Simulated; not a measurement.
C$_{7}$H$_{8}$ (SMILES C1=CC2C=CC1C2)

```xyz
15

C    -0.3359   -0.4490    1.4097
C     0.8326   -0.8600    0.9309
C     1.0472   -0.1470   -0.4072
C    -0.0352   -0.6497   -1.3668
C    -1.2036   -0.2385   -0.8879
C    -0.9142    0.5432    0.3967
C     0.4089    1.2136   -0.0416
H    -0.8413   -0.7776    2.3075
H     1.5004   -1.6013    1.3478
H     2.0655   -0.1440   -0.7915
H     0.1489   -1.2739   -2.2304
H    -2.1926   -0.4498   -1.2708
H    -1.7147    1.1861    0.7579
H     0.2892    1.8754   -0.9018
H     0.9231    1.7217    0.7767
```

Geometry: PBE0-D4/def2-TZVP.

The calculation used RKS PBE0-D4/def2-TZVPP.

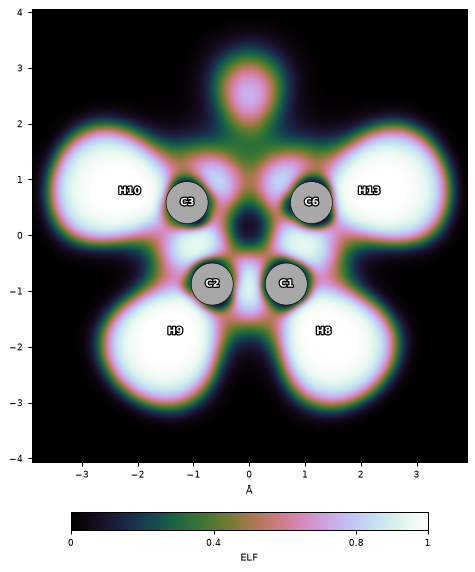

Figure 1. ELF on the plane of atoms C2, C1 and H8. Grey discs cover the atomic cores.

Question: Interpret the plot.

Answer: The plane passes through C and H nuclei. C–C (1.33 Å): the ELF peaks at about 0.90 between the atoms: a multiple bond. C–H (1.08 Å): the ELF climbs to about 1 towards the hydrogen, as it does in any bond to H (a covalent bond by its length). C–C (1.53 Å): the ELF peaks at about 0.95 between the atoms, as expected for a covalent bond.

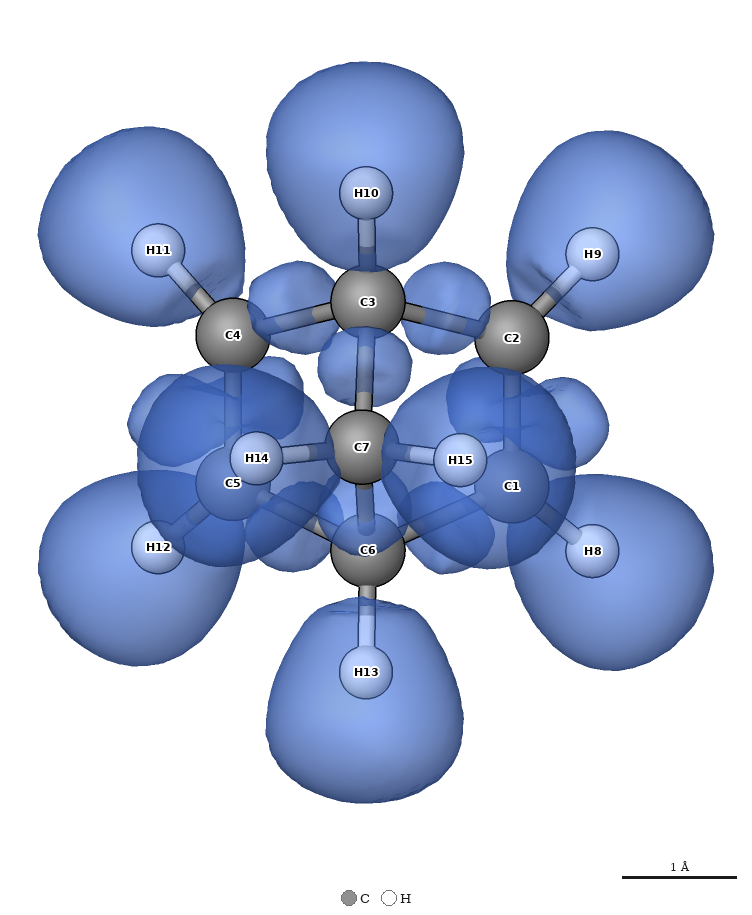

Figure 2. Isosurface of the electron localisation function at 0.8 (blue), seen at a tilt. Core shells and regions of very low density are left out.

Question: What do the ELF domains correspond to?

Answer: The surface consists of eight regions between bonded C–C atoms (shared pairs) and eight regions around hydrogen nuclei.

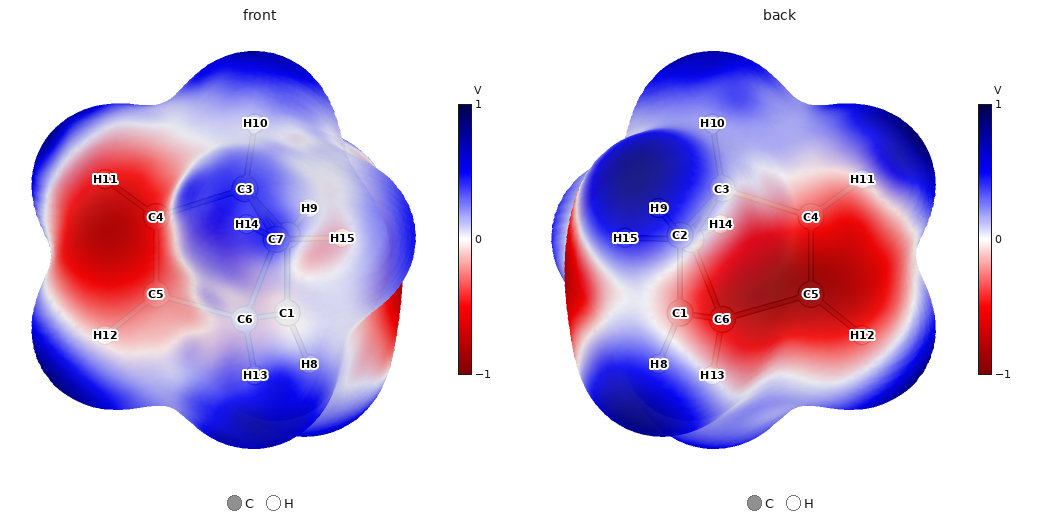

Figure 3. The electrostatic potential painted on the density surface at 0.002 e/bohr³, seen from the front and from behind; red is negative and blue positive.

Question: Which sites attract a positive test charge, and which a negative one?

Answer: A positive charge is drawn to the negative regions and a negative charge to the positive ones. The most negative region (about −0.9 V) lies over the π face of C1, C2, C4 and C5, the most positive (about +0.9 V) over H8, H9, H11 and H12.

Run time: the PBE0-D4/def2-TZVPP single point behind this (15 atoms in its input) took 2.6 s of wall time on one NVIDIA H100 GPU, with 2 threads of AMD EPYC 7R13. The command was `dft run in.yaml --threads 2 --pin off --events-out ev --progress --plain --max-ram 22528MiB --backend cuda --devices 0, --max-vram 18GiB`. The host and GPU were shared, so the time is rough. The program was a development build.
